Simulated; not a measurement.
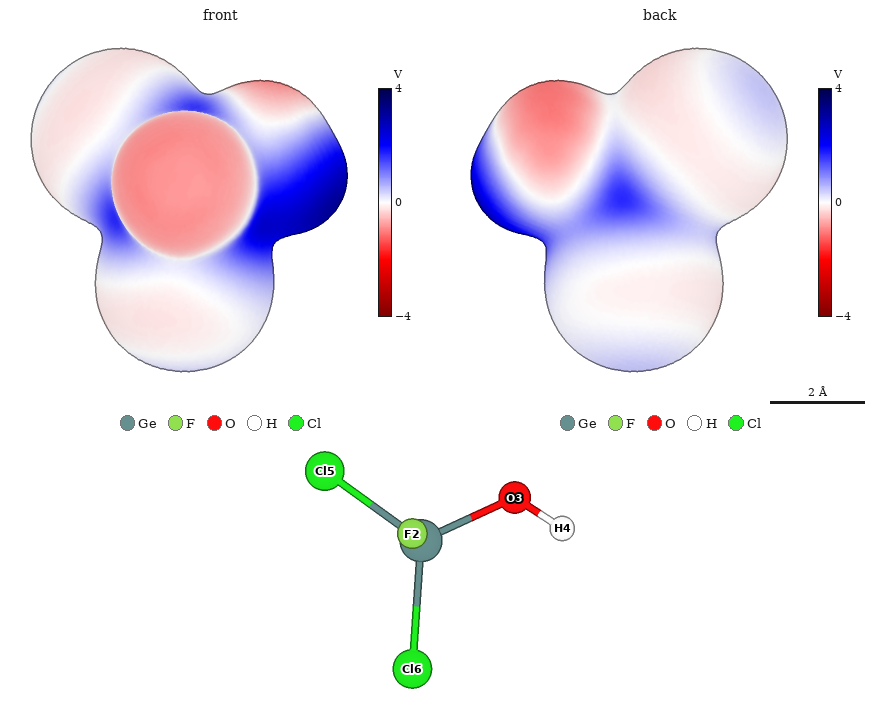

*Cl2FGeHO. The molecular electrostatic potential painted on the density surface at 0.002 e/bohr³, seen from the front and from behind; red is negative and blue positive. The bare structure is drawn below in the same view.*

These are results of RKS B3LYP-D4/def2-SVP, not measurements.

Input file:

```
crystal:
  periodic: [false, false, false]
  atoms:
    - { symbol: Ge, position_ang: [0.0, 0.0, 0.0] }
    - { symbol: F, position_ang: [0.0, 0.0, 1.68] }
    - { symbol: O, position_ang: [1.6691, 0.0, -0.5894] }
    - { symbol: H, position_ang: [1.9855, -0.9521, -0.7061] }
    - { symbol: Cl, position_ang: [-1.0456, 1.8115, -0.7393] }
    - { symbol: Cl, position_ang: [-1.0456, -1.8115, -0.7393] }
basis:
  gaussian: { orbitals: def2-SVP }
hamiltonian:
  xc: b3lyp
  dispersion: d4
relax:
  f_tol: 0.02
  max_steps: 40
output:
  orbitals: {}
```

Run with:

```sh
dft run input.yaml --threads 2 --pin off --max-ram 3072MiB --backend cpu --events-out ev --progress --plain --runs-dir out
```

The fields are those of the run's last geometry, not of the input's.

Where is the surface potential most negative and most positive?

Answer. The most negative region (about −1.0 V) lies over O3, the most positive (about +3.0 V) over H4. Cl5 shows a σ-hole: about +0.4 V at the tip opposite its bond, against about −0.2 V on its flanks. Cl6 shows a σ-hole: about +0.4 V at the tip opposite its bond, against about 0.0 V on its flanks. O3 is a likely acceptor of a hydrogen bond.

The B3LYP-D4/def2-SVP relaxation behind this (6 atoms in its input) took 41 s of wall time on 2 threads of Arm Neoverse V2, with a peak memory of 0.23 GiB. The host was shared with other jobs. The program was a development build.
